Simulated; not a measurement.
# CH5Cl2NOSi: geometry relaxation (part 1 of 2)

CH5Cl2NOSi, computed with UKS BLYP-D4/def2-SVP.

The input holds or restrains some coordinates. It belongs to a series of runs on one base structure; here: pulled along the bonds that form and break, towards end B. Figures and captions count atoms from 1; the log counts them from 0 in places.

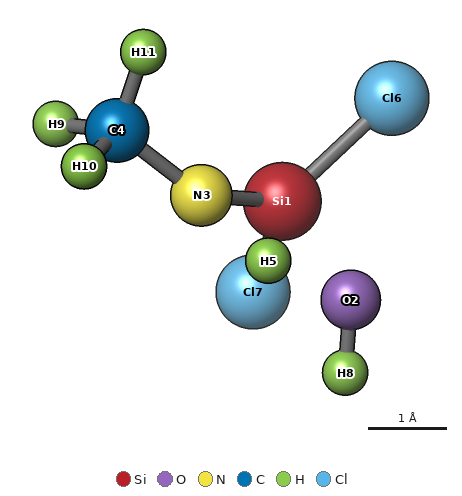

**Figure 1.** The input geometry (ball-and-stick view, seen at a tilt; atoms are numbered from 1 in the order of the input). Bond lengths as drawn: Cl–Si 2.00 to 2.01 Å, C–H 1.09 Å, C–N 1.44 Å, H–O 0.96 Å and N–Si 1.65 Å.

**Input file**
```yaml
crystal:
  periodic: [false, false, false]
  atoms:
    - { symbol: Si, position_ang: [0.3123, 1.0633, 0.5287] }
    - { symbol: O, position_ang: [2.0821, 0.0729, 0.1339] }
    - { symbol: "N", position_ang: [-0.2044, -0.3281, -0.2019] }
    - { symbol: C, position_ang: [-1.4338, -1.0638, -0.3641] }
    - { symbol: H, position_ang: [1.0991, -0.6504, -0.2557] }
    - { symbol: Cl, position_ang: [0.3357, 1.4874, 2.4846] }
    - { symbol: Cl, position_ang: [0.461, 2.7991, -0.4836] }
    - { symbol: H, position_ang: [2.6049, 0.4296, -0.5835] }
    - { symbol: H, position_ang: [-2.2193, -0.4439, -0.8005] }
    - { symbol: H, position_ang: [-1.2379, -1.8966, -1.041] }
    - { symbol: H, position_ang: [-1.7996, -1.4696, 0.5831] }
magnetization:
  spin_polarized: true
basis:
  gaussian: { orbitals: def2-SVP }
hamiltonian:
  xc: blyp
  dispersion: d4
relax:
  f_tol: 0.15
  max_steps: 25
  restrain:
    - { distance: [4, 1], at: 0.97, k: 30.0 }
    - { distance: [0, 1], at: 3.07, k: 30.0 }
    - { distance: [4, 2], at: 2.32, k: 30.0 }
```

Run as:
```bash
dft run input.yaml --threads 4 --pin off --max-ram 5120MiB --backend cpu --events-out ev --progress --plain --runs-dir out
```

**The program's output**
```
The last accepted step is kept in [file] (removed where the run ends without a failure and the disk answers)
Engine: dft, aarch64-unknown-linux-gnu
Functional definition: BLYP
  parameter beta = 0.0042
  parameter a = 0.04918
  parameter b = 0.132
  parameter c = 0.2533
  parameter d = 0.349
  exchange = b88_x(beta = beta)
  correlation = lyp_c(a = a, b = b, c = c, d = d)
1349 factors; their error is unknown
mean field evaluation 1: about -37548.9222 eV, gradient 6.0e1 eV
mean field evaluation 2: about -37414.4266 eV, gradient 1.6e2 eV
mean field evaluation 4: about -37563.6244 eV, gradient 1.5e1 eV
mean field evaluation 8: about -37564.5800 eV, gradient 1.2e-1 eV
mean field evaluation 16: about -37564.4926 eV, gradient 4.9e-4 eV
mean field -37564.49263750 eV, -1380.4696423007 hartree, gradient 3.4e-5 eV, S^2 0.000000; 0 other end points of the search recorded, 0 dependent functions left out
the calculation of the forces begins
reference -37564.49297879 eV, -1380.4696548425 hartree; 37, 37 occupied and 84, 84 virtual orbitals, 1349 factors
relax step   1: F+E_penalty+E_count = -37565.19172421 eV  Δ(F+E_penalty+E_count) = +0.000e0 eV  max|allowed force component| = 2.256e0 eV/Å  E_restraint = 30.86129736 eV  max|allowed force component, restraints' pulls added| = 3.444e1 eV/Å  Δτ_max = 0.0000 Å  (31 SCF iters, accepted)
  distance H 4 - O 1 = 1.2811 Å
  distance Si 0 - O 1 = 2.0661 Å
  distance H 4 - N 2 = 1.3438 Å
these checks for a lower state are left out or cut short: starts, cluster_reference, orbital_swaps, neighbouring_geometries, increment
1349 factors; their error is unknown
mean field -37563.78998553 eV, -1380.4438203168 hartree, gradient 1.3e-5 eV, S^2 0.000000; 0 other end points of the search recorded, 0 dependent functions left out
[... from here on the field's lines of each further geometry are left out, up to the last ...]
relax step   2: F+E_penalty+E_count = -37564.49237132 eV  Δ(F+E_penalty+E_count) = +6.994e-1 eV  max|allowed force component| = 3.463e0 eV/Å  E_restraint = 13.65174553 eV  max|allowed force component, restraints' pulls added| = 2.459e1 eV/Å  Δτ_max = 0.1948 Å  (38 SCF iters, accepted)
relax step   3: F+E_penalty+E_count = -37564.45012036 eV  Δ(F+E_penalty+E_count) = +4.225e-2 eV  max|allowed force component| = 3.298e0 eV/Å  E_restraint = 3.89660980 eV  max|allowed force component, restraints' pulls added| = 1.120e1 eV/Å  Δτ_max = 0.1987 Å  (39 SCF iters, accepted)
relax step   4: F+E_penalty+E_count = -37564.56861992 eV  Δ(F+E_penalty+E_count) = -1.185e-1 eV  max|allowed force component| = 1.639e0 eV/Å  E_restraint = 0.05310204 eV  max|allowed force component, restraints' pulls added| = 3.307e0 eV/Å  Δτ_max = 0.1955 Å  (39 SCF iters, accepted)
relax step   5: F+E_penalty+E_count = -37564.76195934 eV  Δ(F+E_penalty+E_count) = -1.933e-1 eV  max|allowed force component| = 6.597e-1 eV/Å  E_restraint = 0.01173083 eV  max|allowed force component, restraints' pulls added| = 1.028e0 eV/Å  Δτ_max = 0.1945 Å  (39 SCF iters, accepted)
relax step   6: F+E_penalty+E_count = -37564.71225693 eV  Δ(F+E_penalty+E_count) = +4.970e-2 eV  max|allowed force component| = 2.033e0 eV/Å  E_restraint = 0.03124254 eV  max|allowed force component, restraints' pulls added| = 2.567e0 eV/Å  Δτ_max = 0.1913 Å  (39 SCF iters, rejected (line search))
relax step   7: F+E_penalty+E_count = -37564.79861731 eV  Δ(F+E_penalty+E_count) = -3.666e-2 eV  max|allowed force component| = 4.407e-1 eV/Å  E_restraint = 0.00790252 eV  max|allowed force component, restraints' pulls added| = 6.053e-1 eV/Å  Δτ_max = 0.0956 Å  (33 SCF iters, accepted)
relax step   8: F+E_penalty+E_count = -37564.83052617 eV  Δ(F+E_penalty+E_count) = -3.191e-2 eV  max|allowed force component| = 4.695e-1 eV/Å  E_restraint = 0.00466937 eV  max|allowed force component, restraints' pulls added| = 1.506e-1 eV/Å  Δτ_max = 0.0966 Å  (33 SCF iters, accepted)
relax step   9: F+E_penalty+E_count = -37564.86027195 eV  Δ(F+E_penalty+E_count) = -2.975e-2 eV  max|allowed force component| = 4.426e-1 eV/Å  E_restraint = 0.00434716 eV  max|allowed force component, restraints' pulls added| = 2.851e-1 eV/Å  Δτ_max = 0.1459 Å  (33 SCF iters, accepted)
relax step  10: F+E_penalty+E_count = -37564.87046476 eV  Δ(F+E_penalty+E_count) = -1.019e-2 eV  max|allowed force component| = 5.954e-1 eV/Å  E_restraint = 0.00505093 eV  max|allowed force component, restraints' pulls added| = 5.654e-1 eV/Å  Δτ_max = 0.1149 Å  (31 SCF iters, accepted)
relax step  11: F+E_penalty+E_count = -37564.88912119 eV  Δ(F+E_penalty+E_count) = -1.866e-2 eV  max|allowed force component| = 3.919e-1 eV/Å  E_restraint = 0.00443830 eV  max|allowed force component, restraints' pulls added| = 2.764e-1 eV/Å  Δτ_max = 0.0860 Å  (34 SCF iters, accepted)
relax step  12: F+E_penalty+E_count = -37564.89405479 eV  Δ(F+E_penalty+E_count) = -4.934e-3 eV  max|allowed force component| = 3.154e-1 eV/Å  E_restraint = 0.00410050 eV  max|allowed force component, restraints' pulls added| = 1.742e-1 eV/Å  Δτ_max = 0.0401 Å  (34 SCF iters, accepted)
relax step  13: F+E_penalty+E_count = -37564.89245910 eV  Δ(F+E_penalty+E_count) = +1.596e-3 eV  max|allowed force component| = 2.484e-1 eV/Å  E_restraint = 0.00388631 eV  max|allowed force component, restraints' pulls added| = 1.715e-1 eV/Å  Δτ_max = 0.1273 Å  (34 SCF iters, rejected (line search))
relax step  14: F+E_penalty+E_count = -37564.89108779 eV  Δ(F+E_penalty+E_count) = +2.967e-3 eV  max|allowed force component| = 4.562e-1 eV/Å  E_restraint = 0.00323903 eV  max|allowed force component, restraints' pulls added| = 2.094e-1 eV/Å  Δτ_max = 0.0636 Å  (33 SCF iters, rejected (line search))
the calculation of the forces begins
reference -37564.24847970 eV, -1380.4606696667 hartree; 37, 37 occupied and 84, 84 virtual orbitals, 1349 factors
relax step  15: F+E_penalty+E_count = -37564.89712412 eV  Δ(F+E_penalty+E_count) = -3.069e-3 eV  max|allowed force component| = 2.671e-1 eV/Å  E_restraint = 0.00322560 eV  max|allowed force component, restraints' pulls added| = 2.961e-2 eV/Å  Δτ_max = 0.0310 Å  (35 SCF iters, accepted)
  distance H 4 - O 1 = 0.9788 Å
  distance Si 0 - O 1 = 3.0584 Å
  distance H 4 - N 2 = 2.3211 Å
1349 factors; their error is unknown
mean field evaluation 128: about -37563.0809 eV, gradient 1.6e1 eV
```

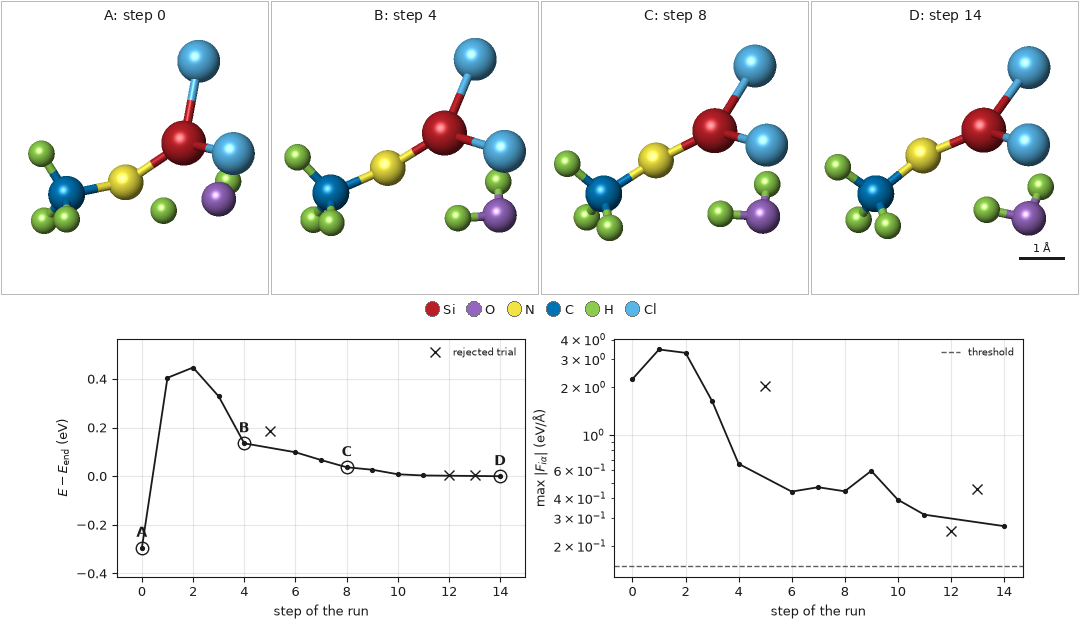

**Figure 2.** Frames of the restrained relaxation (ball-and-stick view, seen at a tilt) above the curves, on which the letters mark them (the first geometry is step 0 here and step 1 in the log).

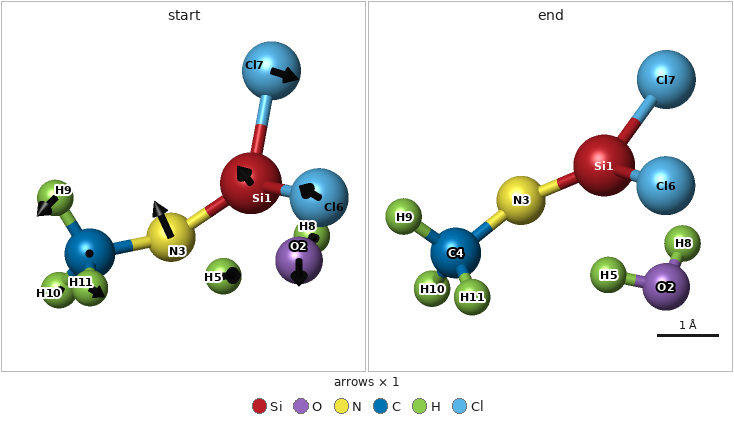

**Figure 3.** Before (left) and after (right) the restrained relaxation, at one scale (ball-and-stick view, seen at a tilt). The black arrows give the displacements, at true length. The energy rises by 0.295 eV in 14 geometry steps. The largest force component goes from 2.3 to 0.27 eV/Å. The line search rejected the trial steps at points 5, 12, 13 (counted from 0) and went back. N3 moves most after the best rigid fit: 0.68 Å. Largest moves by element: N 0.68 Å, O 0.59 Å, Cl 0.55 Å, H 0.54 Å, Si 0.45 Å, C 0.09 Å. Among the contacts that change: O2–H5 1.281 → 0.979 Å, Si1–Cl6 2.001 → 2.074 Å, Si1–N3 1.654 → 1.602 Å, Si1–Cl7 2.015 → 2.059 Å. New bonds form: O2–H5 (1.28 → 0.98 Å). Among the angles that change: N3–Si1–Cl6 127.8° → 133.1°, N3–Si1–Cl7 121.7° → 118.1°, N3–C4–H11 112.2° → 115.4°. (Atoms are counted from 1 in the order of the input.)

```
mean field -37564.24812288 eV, -1380.4606565540 hartree, gradient 1.9e-5 eV, S^2 0.000000; 1 other end points of the search recorded, 0 dependent functions left out
the calculation of the forces begins
reference -37564.24847970 eV, -1380.4606696667 hartree; 37, 37 occupied and 84, 84 virtual orbitals, 1349 factors
Total energy: -37564.89748094 eV, -1380.4845200224 hartree
Atom 0 at    -0.085161     1.262755     0.545245 Å, force     0.267104    -0.167717    -0.065304 eV/Å
Atom 1 at     2.428555    -0.369662    -0.063028 Å, force    -0.044689     0.241585     0.203076 eV/Å
Atom 2 at    -0.657901     0.125959    -0.427074 Å, force    -0.019777     0.019742    -0.020188 eV/Å
Atom 3 at    -1.505478    -1.043736    -0.307972 Å, force     0.028696    -0.023895    -0.012005 eV/Å
Atom 4 at     1.559336    -0.559324    -0.471218 Å, force    -0.217320    -0.091118    -0.136246 eV/Å
Atom 5 at    -0.194117     1.559956     2.594557 Å, force    -0.003782    -0.017352     0.009188 eV/Å
Atom 6 at     0.929599     2.841687    -0.301098 Å, force    -0.012397    -0.003584     0.004847 eV/Å
Atom 7 at     2.782974     0.320783    -0.659200 Å, force     0.014911     0.002038    -0.012600 eV/Å
Atom 8 at    -2.554288    -0.801305    -0.591428 Å, force    -0.008831     0.005755    -0.001742 eV/Å
Atom 9 at    -1.165065    -1.827383    -1.022090 Å, force    -0.008895     0.007058     0.027514 eV/Å
Atom 10 at    -1.538353    -1.509830     0.703305 Å, force     0.004979     0.027489     0.003460 eV/Å
Dipole moment:    -0.167669     0.096951    -0.090013 e Å
```

**Trajectory as extended XYZ (Å, eV, eV/Å), 15 frames, from step=1 to step=15**
```
11
Properties=species:S:1:pos:R:3:forces:R:3 step=1 energy=-37565.19172
Si    0.3123    1.0633    0.5287    2.1488  -2.2559  -1.3689
O     2.0821    0.0729    0.1339   -1.2254   0.3952   1.5019
N    -0.2044   -0.3281   -0.2019    0.3147  -0.2963  -0.0160
C    -1.4338   -1.0638   -0.3641    0.5508   0.2613   0.1265
H     1.0991   -0.6504   -0.2557   -1.1234   0.5335   0.0551
Cl    0.3357    1.4874    2.4846   -0.1286   0.2645   1.3970
Cl    0.4610    2.7991   -0.4836   -0.0244   1.1867  -0.6189
H     2.6049    0.4296   -0.5835    0.5623   0.5599  -0.8833
H    -2.2193   -0.4439   -0.8005   -0.5847   0.2508  -0.3075
H    -1.2379   -1.8966   -1.0410   -0.1119  -0.5357  -0.3892
H    -1.7996   -1.4696    0.5831   -0.3781  -0.3640   0.5031
11
Properties=species:S:1:pos:R:3:forces:R:3 step=2 energy=-37564.49237
Si    0.1604    1.1239    0.5492    0.5059  -3.4626  -1.7047
O     2.2051   -0.0444    0.1078   -2.5737  -0.9026   1.0389
N    -0.3314   -0.2745   -0.1913    2.6007   2.0358   0.7536
C    -1.4609   -1.0708   -0.3648   -0.6443  -0.0794   0.0616
H     1.2934   -0.6635   -0.2497    1.2321   1.7751   0.4563
Cl    0.3311    1.4928    2.5069    0.0777   0.3582   1.4126
Cl    0.4582    2.8191   -0.4929    0.2601   1.1164  -0.5601
H     2.6249    0.4378   -0.6048    0.2992   0.2672  -1.1703
H    -2.2344   -0.4439   -0.8052   -1.0897  -0.1175  -0.4028
H    -1.2386   -1.9011   -1.0450   -0.0708  -0.4482  -0.3237
H    -1.8078   -1.4757    0.5896   -0.5973  -0.5425   0.4387
```

The BLYP-D4/def2-SVP relaxation behind this (11 atoms in its input) took 68 s (wall time) on 4 threads of Arm Neoverse N1, with a peak memory of 0.22 GiB. The host was shared, so the time is rough. The program was a development build.
